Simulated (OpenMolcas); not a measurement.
# C6H15B (triethylborane), step by step

Aim: the energy (HF/ANO-RCC-MB), then a single-point energy (CASSCF(2,2)/ANO-RCC-VDZ), then an energy scan (CASPT2(2,2)/ANO-RCC-VDZ), then an energy scan (SC-NEVPT2(2,2)/ANO-RCC-VDZ), then an energy scan (MC-PDFT[tPBE](2,2)/ANO-RCC-VDZ) of C6H15B (triethylborane). 

The calculation is run with OpenMolcas 26.06.

## Step 1: The structure to begin with

C6H15B: 22 atoms, total charge 0, spin state singlet. SMILES: `CCB(CC)CC`. The coordinates come from a PBE0-D4/def2-TZVP relaxation.

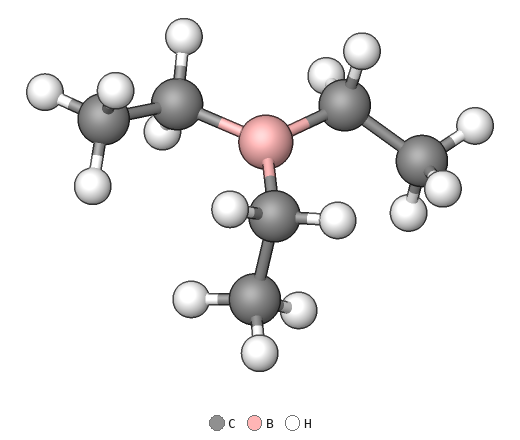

The structure, seen from a chosen angle (carbon grey, boron pink, hydrogen white).

## Step 2: The energy at HF/ANO-RCC-MB (DKH2) (run 1)

File struct.xyz:

```xyz
22

C     -0.873420    -2.126590    -1.404660
C     -0.260370    -0.749010    -1.624670
B      0.212770     0.082420    -0.377120
C      0.214940     1.650390    -0.507380
C      1.018640     2.469940     0.492670
C      0.623380    -0.617940     0.969640
C     -0.592860    -0.600330     1.911370
H     -0.232820    -2.760730    -0.787180
H     -1.839780    -2.054050    -0.898660
H     -1.042210    -2.653110    -2.347400
H      0.678100    -0.861380    -2.198260
H     -0.897730    -0.143500    -2.280320
H     -0.852160     1.923550    -0.438870
H      0.477270     1.928370    -1.536770
H      0.905070     3.544520     0.327830
H      0.711400     2.263920     1.521200
H      2.086020     2.242010     0.426060
H      1.450860    -0.094440     1.459600
H      0.939100    -1.655440     0.823090
H     -1.442310    -1.136870     1.480690
H     -0.360230    -1.072380     2.868830
H     -0.923660     0.420670     2.120310
```

File step1.input:

```
&gateway
coord
struct.xyz
basis
ANO-RCC-MB
group
NoSym
&seward
&scf
prorbitals
0
&localisation
occupied
freeze
pipek-mezey
&localisation
fileorb
$Project.LocOrb
virtual
pipek-mezey
```

Started as:

```bash
$ export MOLCAS_MEM=1860
$ pymolcas step1.input > step1.log
```

The program printed:

```text
--- Start Module: gateway ---
[...]
--- Stop Module: gateway /rc=_RC_ALL_IS_WELL_ ---
[...]
      Basis functions           50
[...]
       Convergence after   9 Iterations
[...]
::    Total SCF energy                               -260.4490346993
[...]
      Total spin, S                                     0.0000000000
[...]
      Total electronic charge=   56.000000
      Total            charge=   -0.000000
[...]
      Dipole Moment (debye):
      Origin of the operator (angstrom)=    0.0363    0.0114   -0.0567
                   X= -3.5828E-02               Y=  6.4172E-02               Z= -1.8241E-01           Total=  1.9666E-01
      Quadrupole Moment (debye*angstrom):
[...]
--- Start Module: localisation ---
[...]
--- Stop Module: localisation /rc=_RC_ALL_IS_WELL_ ---
--- Start Module: localisation ---
[...]
--- Stop Module: localisation /rc=_RC_ALL_IS_WELL_ ---
[...]
```

Run time: 8.7 s. Hardware: 1 thread of Intel Xeon 6975P-C (Granite Rapids), shared host; peak memory 0.41 GiB.

## Step 3: The energy at CASSCF(2,2)/ANO-RCC-VDZ (DKH2, RICD fitting) (run 2)

struct.xyz is that of step 2.

File step2.input:

```
* C6H15B CASSCF
>>> EXPORT MOLCAS_PRINT=2
&GATEWAY
COORD=struct.xyz
BASIS=ANO-RCC-MB
GROUP=NoSym
&SEWARD
&RASSCF
FILEORB=$CurrDir/step1.LocOrb
ALTER=2
1 27 28
1 29 49
SPIN=1
NACTEL=2 0 0
INACTIVE=27
RAS2=2
ORBLISTING=Nothing
>>> COPY $Project.RunFile RUNFIL1
>>> COPY $Project.RasOrb INPORB
&GATEWAY
COORD=struct.xyz
BASIS=ANO-RCC-VDZ
GROUP=NoSym
RICD
&SEWARD
>>> COPY $Project.RunFile RUNFIL2
&EXPBAS
&RASSCF
FILEORB=$Project.ExpOrb
SPIN=1
NACTEL=2 0 0
INACTIVE=27
RAS2=2
ORBLISTING=Nothing
```

Started as:

```bash
$ export MOLCAS_MEM=1860
$ pymolcas step2.input > step2.log
```

The program printed:

```text
--- Start Module: gateway ---
[...]
      Basis functions           50
[...]
      Number of active orbitals                  2
[...]
      Spin quantum number                      0.0
[...]
      Active orbitals                            2
[...]
      Number of CSFs                             3
[...]
      Number of root(s) required                 1
[...]
      Convergence after 13 iterations
[...]
      printout of CI-coefficients larger than  0.05 for root  1
      energy=    -260.459448
      conf/sym  11     Coeff  Weight
             1  20   0.99673 0.99346
             3  02  -0.08086 0.00654
      Natural orbitals and occupation numbers for root  1
      sym 1:   1.986923   0.013077
      ************************************************************************************************************************
      *                                                    Final results                                                     *
[...]
::    RASSCF root number  1 Total energy:   -260.45944766
[...]
      Basis functions           93
[...]
      Convergence after 10 iterations
[...]
      Natural orbitals and occupation numbers for root  1
      sym 1:   1.986686   0.013314
      ************************************************************************************************************************
      *                                                    Final results                                                     *
[...]
::    RASSCF root number  1 Total energy:   -260.68708442
[...]
      Total electronic charge=   56.000000
      Total            charge=   -0.000000
[...]
      Dipole Moment (debye):
      Origin of the operator (angstrom)=    0.0363    0.0114   -0.0567
                   X= -4.8289E-02               Y= -3.5990E-02               Z= -5.7671E-02           Total=  8.3385E-02
      Quadrupole Moment (debye*angstrom):
[...]
```

Run time: 12 s. Hardware: 1 thread of Intel Xeon 6975P-C (Granite Rapids), shared host; peak memory 0.41 GiB.

## Step 4: An energy scan at CASPT2(2,2)/ANO-RCC-VDZ (DKH2, RICD fitting, ipea shift 0.25 Eh, pt2 variant SS) (run 3)

File step3.inp:

```
* C6H15B CASPT2
>>> COPY $CurrDir/step2.RasOrb $Project.RasOrb
>>> ForEach K in (1, 2, 3, 4, 5, 6, 7, 8, 9)

&GATEWAY
 Coord = $CurrDir/point$K.xyz
 Basis = ANO-RCC-VDZ
 Group = NoSym
 RICD

&SEWARD

&RASSCF
 FileOrb = $Project.RasOrb
 Spin = 1
 Nactel = 2 0 0
 Inactive = 27
 Ras2 = 2
 OrbListing = Nothing

&CASPT2
 Imaginary = 0.2
 Frozen = 7
>>> EndDo
```

Started as:

```bash
$ export MOLCAS_MEM=1860
$ pymolcas step3.inp > step3.log
```

The program printed:

```text
[...]
      Basis functions           93
[...]
      Number of active orbitals                  2
[...]
      Spin quantum number                      0.0
[...]
      Active orbitals                            2
[...]
      Number of CSFs                             3
[...]
      Number of root(s) required                 1
[...]
      Convergence after 13 iterations
[...]
      printout of CI-coefficients larger than  0.05 for root  1
      energy=    -260.665625
      conf/sym  11     Coeff  Weight
             1  20   0.99793 0.99587
             3  02  -0.06425 0.00413
      Natural orbitals and occupation numbers for root  1
      sym 1:   1.991743   0.008257
      ************************************************************************************************************************
      *                                                    Final results                                                     *
[...]
::    RASSCF root number  1 Total energy:   -260.66562507
[...]
::    CASPT2 Root  1     Total energy:   -261.25240661
[...]
      Convergence after 12 iterations
[...]
      Natural orbitals and occupation numbers for root  1
      sym 1:   1.986690   0.013310
      ************************************************************************************************************************
      *                                                    Final results                                                     *
[...]
      Convergence after 10 iterations
[...]
      Convergence after 10 iterations
[...]
      Convergence after 10 iterations
[...]
::    RASSCF root number  1 Total energy:   -260.53874868
[...]
::    CASPT2 Root  1     Total energy:   -261.10740611
[...]
      Convergence after  8 iterations
[...]
::    RASSCF root number  1 Total energy:   -260.53529716
[...]
      Reference weight:           0.82034
[...]
::    CASPT2 Root  1     Total energy:   -261.10166245
[...]
```

It took 39 s on 1 thread of Intel Xeon 6975P-C (Granite Rapids), shared host; peak memory 0.084 GiB.

The scan, from its lowest point:

| B3–C2 (Å) | energy (kJ/mol) |
| --- | --- |
| 1.415 | 50.6 |
| 1.572 | 0.0 |
| 1.729 | 13.6 |
| 1.965 | 82.1 |
| 2.280 | 190.5 |
| 2.673 | 301.8 |
| 3.144 | 384.6 |
| 3.773 | 431.3 |
| 4.716 | 446.4 |

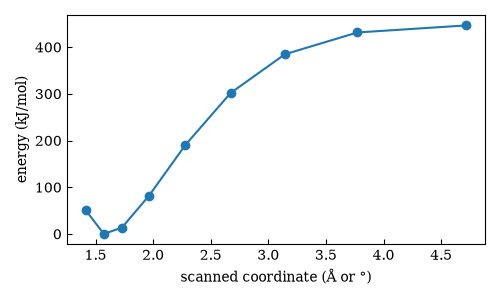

Energy along the scan.

## Step 5: An energy scan at SC-NEVPT2(2,2)/ANO-RCC-VDZ (DKH2, RICD fitting, pt2 variant SC-NEVPT2) (run 4)

File step4.inp:

```
>>> COPY $CurrDir/step2.RasOrb $Project.RasOrb
>>> ForEach K in (1, 2, 3, 4, 5, 6, 7, 8, 9)

&gateway
 coord=$CurrDir/point$K.xyz
 basis=ANO-RCC-VDZ
 group=NoSym
 ricd

&seward

&rasscf
 fileorb=$Project.RasOrb
 spin=1
 nactel=2 0 0
 inactive=27
 ras2=2
 orblisting=Nothing

&caspt2
 sc-nevpt2
 frozen=7
>>> EndDo
```

Started as:

```bash
$ export MOLCAS_MEM=1860
$ pymolcas step4.inp > step4.log
```

The program printed:

```text
--- Start Module: gateway ---
[...]
      Basis functions           93
[...]
      Number of active orbitals                  2
[...]
      Spin quantum number                      0.0
[...]
      Active orbitals                            2
[...]
      Number of CSFs                             3
[...]
      Number of root(s) required                 1
[...]
      Convergence after 13 iterations
[...]
      printout of CI-coefficients larger than  0.05 for root  1
      energy=    -260.665625
      conf/sym  11     Coeff  Weight
             1  20   0.99793 0.99587
             3  02  -0.06425 0.00413
      Natural orbitals and occupation numbers for root  1
      sym 1:   1.991743   0.008257
      ************************************************************************************************************************
      *                                                    Final results                                                     *
[...]
::    RASSCF root number  1 Total energy:   -260.66562507
[...]
::    SC-NEVPT2 Root  1     Total energy:   -261.25157942
[...]
      Convergence after 12 iterations
[...]
      Natural orbitals and occupation numbers for root  1
      sym 1:   1.986690   0.013310
      ************************************************************************************************************************
      *                                                    Final results                                                     *
[...]
      Convergence after 10 iterations
[...]
      Convergence after 10 iterations
[...]
      Convergence after 10 iterations
[...]
::    RASSCF root number  1 Total energy:   -260.53874868
[...]
::    SC-NEVPT2 Root  1     Total energy:   -261.10445085
[...]
      Convergence after  8 iterations
[...]
::    RASSCF root number  1 Total energy:   -260.53529716
[...]
::    SC-NEVPT2 Root  1     Total energy:   -261.09895357
[...]
```

It took 34 s on 1 thread of Intel Xeon 6975P-C (Granite Rapids), shared host; peak memory 0.084 GiB.

The scan, from its lowest point:

```
B3–C2 (Å)  energy (kJ/mol)
    1.415             52.2
    1.572              0.0
    1.729             12.4
    1.965             79.9
    2.280            189.4
    2.673            304.4
    3.144            391.1
    3.773            438.4
    4.716            452.9
```

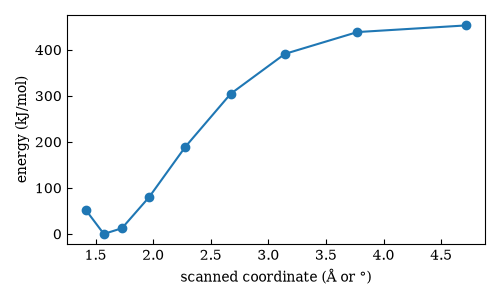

Energy along the scan.

## Step 6: An energy scan at MC-PDFT[tPBE](2,2)/ANO-RCC-VDZ (DKH2, RICD fitting) (run 5)

File step5.input:

```
>>> COPY $CurrDir/step2.RasOrb $Project.RasOrb
>>> ForEach K in (1, 2, 3, 4, 5, 6, 7, 8, 9)

&GATEWAY
  Coord=$CurrDir/point$K.xyz
  Basis=ANO-RCC-VDZ
  Group=NoSym
  RICD

&SEWARD

&RASSCF
  FileOrb=$Project.RasOrb
  Spin=1
  Nactel=2 0 0
  Inactive=27
  Ras2=2
  OrbListing=Nothing

&MCPDFT
  KSDFT=T:PBE
>>> EndDo
```

Started as:

```bash
$ export MOLCAS_MEM=1860
$ pymolcas step5.input > step5.log
```

The program printed:

```text
--- Start Module: gateway ---
[...]
      Basis functions           93
[...]
      Number of active orbitals                  2
[...]
      Spin quantum number                      0.0
[...]
      Active orbitals                            2
[...]
      Number of CSFs                             3
[...]
      Number of root(s) required                 1
[...]
      Convergence after 13 iterations
[...]
      printout of CI-coefficients larger than  0.05 for root  1
      energy=    -260.665625
      conf/sym  11     Coeff  Weight
             1  20   0.99793 0.99587
             3  02  -0.06425 0.00413
      Natural orbitals and occupation numbers for root  1
      sym 1:   1.991743   0.008257
      ************************************************************************************************************************
      *                                                    Final results                                                     *
[...]
::    RASSCF root number  1 Total energy:   -260.66562507
[...]
::    MCPDFT root number  1 Total energy:   -262.19448303
[...]
      Convergence after 12 iterations
[...]
      Natural orbitals and occupation numbers for root  1
      sym 1:   1.986690   0.013310
      ************************************************************************************************************************
      *                                                    Final results                                                     *
[...]
      Convergence after 10 iterations
[...]
      Convergence after 10 iterations
[...]
      Convergence after 10 iterations
[...]
::    RASSCF root number  1 Total energy:   -260.53874868
[...]
::    MCPDFT root number  1 Total energy:   -262.03090472
[...]
      Convergence after  8 iterations
[...]
::    RASSCF root number  1 Total energy:   -260.53529716
[...]
::    MCPDFT root number  1 Total energy:   -262.02557537
[...]
```

It took 54 s on 1 thread of Intel Xeon 6975P-C (Granite Rapids), shared host; peak memory 0.084 GiB.

The scan, from its lowest point:

```
B3–C2 (Å)  energy (kJ/mol)
    1.415             44.4
    1.572              0.0
    1.729             17.2
    1.965             89.7
    2.280            204.3
    2.673            325.4
    3.144            420.5
    3.773            473.9
    4.716            487.9
```

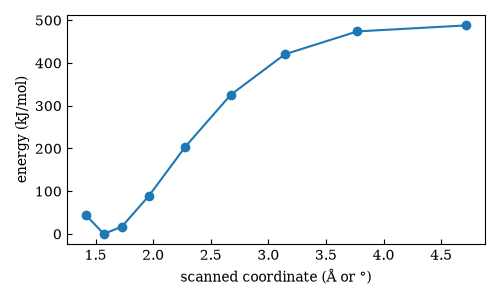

Energy along the scan.

## Step 7: Results

```
                                                        quantity          value
                              run 1, HF/ANO-RCC-MB: total energy  -260.44903 Eh
                             run 1, HF/ANO-RCC-MB: dipole moment         0.20 D
                               run 1, HF/ANO-RCC-MB: HOMO energy      -12.49 eV
                               run 1, HF/ANO-RCC-MB: LUMO energy        3.60 eV
                             run 1, HF/ANO-RCC-MB: HOMO–LUMO gap       16.09 eV
                    run 2, CASSCF(2,2)/ANO-RCC-VDZ: total energy  -260.68708 Eh
  run 2, CASSCF(2,2)/ANO-RCC-VDZ: dipole moment (CASSCF density)         0.08 D
       run 3, CASPT2(2,2)/ANO-RCC-VDZ: lowest energy of the scan  -261.27167 Eh
    run 4, SC-NEVPT2(2,2)/ANO-RCC-VDZ: lowest energy of the scan  -261.27144 Eh
run 5, MC-PDFT[tPBE](2,2)/ANO-RCC-VDZ: lowest energy of the scan  -262.21141 Eh
```
